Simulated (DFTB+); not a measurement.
# Energy and gradient calculation of PH$_{3}$O$_{2}$

System: PH$_{3}$O$_{2}$, SMILES O=[PH2]O.
Method: DFTB1, R-SCC (DFTB+ 25.1).

A bond length was changed on purpose from its optimised value.

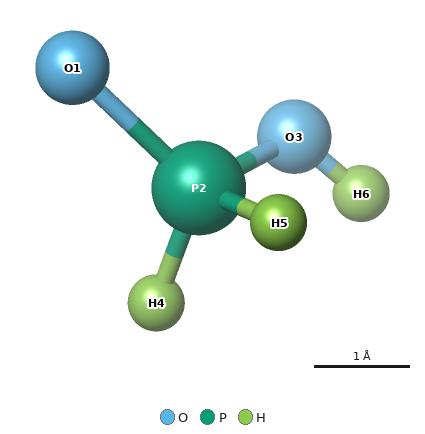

Figure 1. The structure (ball-and-stick view, seen at a tilt; atoms are numbered from 1 in the order of the input).

Key numbers

| quantity | value |
| --- | --- |
| outcome | converged |
| total energy | −9.642579 hartree |
| basis functions | 20 |
| largest force | 3.506 eV/Å |
| HOMO | −7.71 eV |
| LUMO | −2.33 eV |
| dipole moment | 12.49 D |
| hardware | 1 thread of Intel Xeon @ 2.50GHz (Skylake/Cascade Lake), 192 GiB of memory available, shared host |
| peak memory | 0.07 GiB |

The input (dftb_in.hsd)
```
# DFTB1 energy and gradient
Geometry = GenFormat {
  6 C
  O P H
     1  1     -0.325991     -1.917884     -1.069690
     2  2     -0.161880     -0.180090     -0.371450
     3  1      0.535460     -0.185060      1.066930
     4  3     -1.351280      0.506310     -0.156640
     5  3      0.616170      0.703450     -1.110510
     6  3      0.649650      0.672250      1.480220
}

Hamiltonian = DFTB {
  SCC = No
  SlaterKosterFiles = Type2FileNames {
    Prefix = "slakos/"
    Separator = ""
    Suffix = ".spl"
    LowerCaseTypeName = Yes
  }
  MaxAngularMomentum = {
    O = "p"
    P = "d"
    H = "s"
  }
  Filling = Fermi {
    Temperature [K] = 300
  }
}

Analysis = {
  PrintForces = Yes
}

Options = {
  WriteResultsTag = Yes
}

InputVersion = 25.1
```

Run as:
```bash
dftb+ > output.log
```

What the program printed
```
|  DFTB+ development version (commit: a23bfb2)

Reading input file 'dftb_in.hsd'
Parser version: 14

--------------------------------------------------------------------------------
Reading SK-files:
./slakos/oo.spl
./slakos/op.spl
./slakos/oh.spl
./slakos/pp.spl
./slakos/ph.spl
./slakos/hh.spl
Done.

Processed input in HSD format written to 'dftb_pin.hsd'

Starting initialization...
--------------------------------------------------------------------------------
OpenMP threads:              1
Chosen random seed:          484729673
Current stacksize:           unlimited
Mode:                        Static calculation
Self consistent charges:     No
Spin polarisation:           No
Nr. of up electrons:            10.000000
Nr. of down electrons:          10.000000
Periodic boundaries:         No
Electronic solver:           Relatively robust
Electronic temperature:              0.950045E-03 H      0.258520E-01 eV
Included shells:             O:  s, p
                             P:  s, p, d
                             H:  s
Extra options:
                             Mulliken analysis
                             Force calculation
Force type                   original

--------------------------------------------------------------------------------

***  Geometry step: 0

Total Energy:                       -9.6425789601 H         -262.3879 eV
Extrapolated to 0K:                 -9.6425789601 H         -262.3879 eV
Total Mermin free energy:           -9.6425789601 H         -262.3879 eV
Force related energy:               -9.6425789601 H         -262.3879 eV

--------------------------------------------------------------------------------
--------------------------------------------------------------------------------
--------------------------------------------------------------------------------
Missing                                +       0.00 (100.0%)       0.00 (100.0%)
Total                                  =       0.00 (100.0%)       0.00 (100.0%)
--------------------------------------------------------------------------------
```

File detailed.out
```
Fermi distribution function

 Total charge:     0.00000000

 Atomic gross charges (e)
 Atom           Charge
    1      -1.11589540
    2       0.92183756
    3      -0.34336683
    4       0.06684417
    5       0.06683670
    6       0.40374380

Nr. of electrons (up):     20.00000000
Atom populations (up)
 Atom       Population
    1       7.11589540
    2       4.07816244
    3       6.34336683
    4       0.93315583
    5       0.93316330
    6       0.59625620

l-shell populations (up)
 Atom Sh.   l       Population
    1   1   0       1.92042301
    1   2   1       5.19547238
    2   1   0       1.31704115
    2   2   1       2.14845052
    2   3   2       0.61267077
    3   1   0       1.73079074
    3   2   1       4.61257609
    4   1   0       0.93315583
    5   1   0       0.93316330
    6   1   0       0.59625620

Orbital populations (up)
 Atom Sh.   l   m       Population  Label
    1   1   0   0       1.92042301  s
    1   2   1  -1       1.52204044  p_y
    1   2   1   0       1.80605238  p_z
    1   2   1   1       1.86737956  p_x
    2   1   0   0       1.31704115  s
    2   2   1  -1       0.59322619  p_y
    2   2   1   0       0.68044552  p_z
    2   2   1   1       0.87477881  p_x
    2   3   2  -2       0.10363925  d_xy
    2   3   2  -1       0.15935323  d_yz
    2   3   2   0       0.16093966  d_z2
    2   3   2   1       0.11612123  d_xz
    2   3   2   2       0.07261741  d_x2-y2
    3   1   0   0       1.73079074  s
    3   2   1  -1       1.49305476  p_y
    3   2   1   0       1.42678746  p_z
    3   2   1   1       1.69273387  p_x
    4   1   0   0       0.93315583  s
    5   1   0   0       0.93316330  s
    6   1   0   0       0.59625620  s

Fermi level:                        -0.1843948854 H           -5.0176 eV
Band energy:                        -9.8398246552 H         -267.7553 eV
TS:                                  0.0000000000 H            0.0000 eV
Band free energy (E-TS):            -9.8398246552 H         -267.7553 eV
Extrapolated E(0K):                 -9.8398246552 H         -267.7553 eV
Output electrons (q):     20.0000000000

Energy H0:                          -9.8398246552 H         -267.7553 eV
Total Electronic energy:            -9.8398246552 H         -267.7553 eV
Repulsive energy:                    0.1972456951 H            5.3673 eV
Total energy:                       -9.6425789601 H         -262.3879 eV
Extrapolated to 0:                  -9.6425789601 H         -262.3879 eV
Total Mermin free energy:           -9.6425789601 H         -262.3879 eV
Force related energy:               -9.6425789601 H         -262.3879 eV

Non-constrained calculation

Non-SCC calculation

Total Forces
    1      0.007741688715      0.061360038918      0.028679444220
    2     -0.006761589414     -0.027016805540     -0.019599148173
    3     -0.000307642377     -0.026675795761     -0.006199491767
    4     -0.011857405576     -0.011359435915     -0.002869651506
    5      0.006771975379     -0.009518704207     -0.011857040060
    6      0.004412973272      0.013210702505      0.011845887286

Maximal derivative component:        0.613600E-01 au

Dipole moment:    0.46078196    4.51637819    1.88563203 au
Dipole moment:    1.17119102   11.47948925    4.79279894 Debye
```

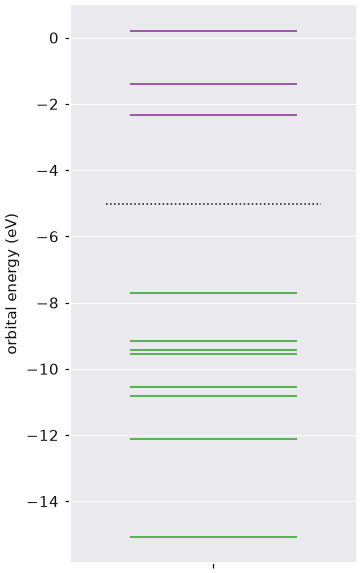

Figure 2. Orbital energies near the frontier; the dotted line parts filled from empty levels, and levels within 0.02 eV of each other stand side by side. Highest filled −7.71 eV, lowest empty −2.33 eV, 5.38 eV apart.

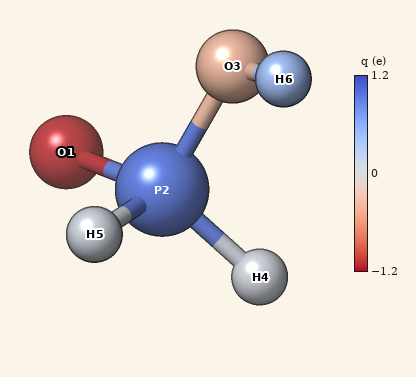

Figure 3. Mulliken charges, as the colour of each atom (ball-and-stick view, seen at a tilt; atoms are numbered from 1 in the order of the input). By element: O −1.12 to −0.34, P +0.92 and H +0.07 to +0.40 e.

Run time: the DFTB+ run behind this (6 atoms in its input) needed 0.08 s (wall time) on one thread of Intel Xeon Platinum 8259CL (Skylake/Cascade Lake). The machine was shared with other jobs, which can slow a run.
